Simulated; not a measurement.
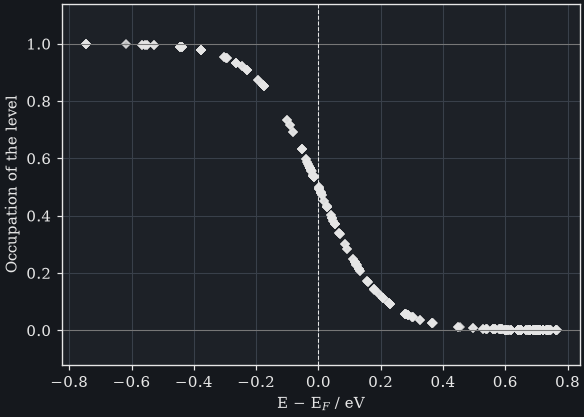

Occupations of the one-electron levels of the k mesh against their energy, from a run on TbCdHS, space group P6_3mc (No. 186), 8 atoms in the cell, with the program.

**Which smearing scheme was used (Fermi-Dirac, Gaussian, Methfessel-Paxton or cold), and about what width?**

Fermi-Dirac smearing with a width of 0.1 eV. The occupations stay between 0 and 1 and have long exponential tails; the slope at the Fermi level is 1/(4 × width).

Run time: the run behind this (8 atoms in its input) took 1.8 min of wall time on one thread of Arm Neoverse V1. The host was shared with other jobs. The program was a development build.
